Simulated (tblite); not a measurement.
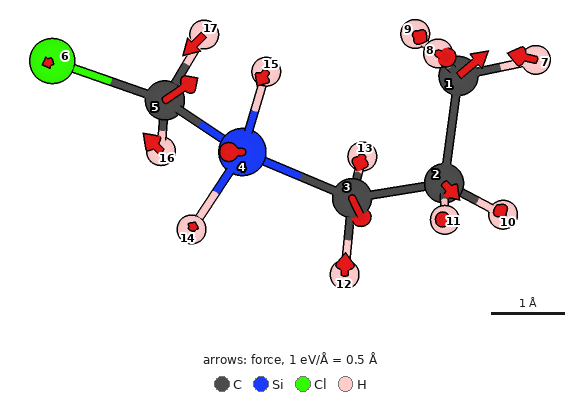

Starting geometry of C$_{4}$H$_{11}$ClSi with the computed forces as red arrows. Style: ball-and-stick. Shown at a tilt.

The calculation used GFN2-xTB geometry optimisation, gas phase in tblite. 

> What follows when this structure is relaxed?

It isn't relaxed: the largest force vector, on Si4, is 1.87 eV/Å. The final displacements have little in common with the starting forces (cosine between the two patterns 0.11). The largest move after the best rigid fit is that of H7, 1.33 Å. Largest moves by element: H 1.33 Å, C 0.54 Å, Si 0.48 Å, Cl 0.48 Å. Near-neighbour distances that change, for instance: C3–Si4 1.853 → 1.903 Å, Si4–C5 1.872 → 1.913 Å, Si4–H15 1.499 → 1.466 Å, C1–H7 1.118 → 1.088 Å. Bond angles that change, for instance: Si4–C5–H17 105.4° → 113.3°, Cl6–C5–H16 114.2° → 106.3°, C3–C2–H11 113.6° → 109.4°. Among other motions, groups turn about C3–Si4 by about 45°, C1–C2 by about 35°. The energy falls by 43.8 kJ/mol in 181 geometry steps.

Cost: the GFN2-xTB geometry optimisation behind this (17 atoms in its input) took 2.3 s (wall time) on one thread of Arm Neoverse N1, with a peak memory of 0.18 GiB. The host was shared with other jobs.
